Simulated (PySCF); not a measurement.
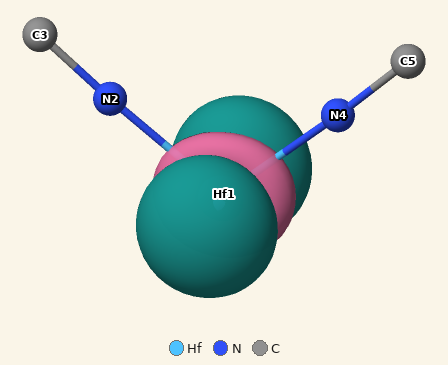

C2HfN2 (charge +2). The LUMO at ±0.2 Å⁻³ᐟ² (teal and pink are the two phases), seen at a tilt.

Core potentials replace the inner electrons of Hf.

All numbers below come from RKS PBE0, Hf def2-SVP with ECP60, N def2-SVP, C def2-SVP; non-relativistic Hamiltonian with scalar-relativistic core potentials where named; density fitting (PySCF).

```xyz
5

Hf    0.0000    0.0000   -0.6554
N     1.4934    0.0000    0.5480
C     2.4145    0.0000    1.3620
N    -1.4934    0.0000    0.5480
C    -2.4145    0.0000    1.3620
```

> Describe this orbital and give its energy.

Its weight (Hirshfeld) is mainly on Hf1 (about 95 %). Its energy is −15.63 eV.

Cost: the PySCF run behind this (5 atoms in its input) took 8.4 s of wall time on 2 threads of Intel Xeon 6975P-C (Granite Rapids). The host was shared with other jobs, which can slow a run.
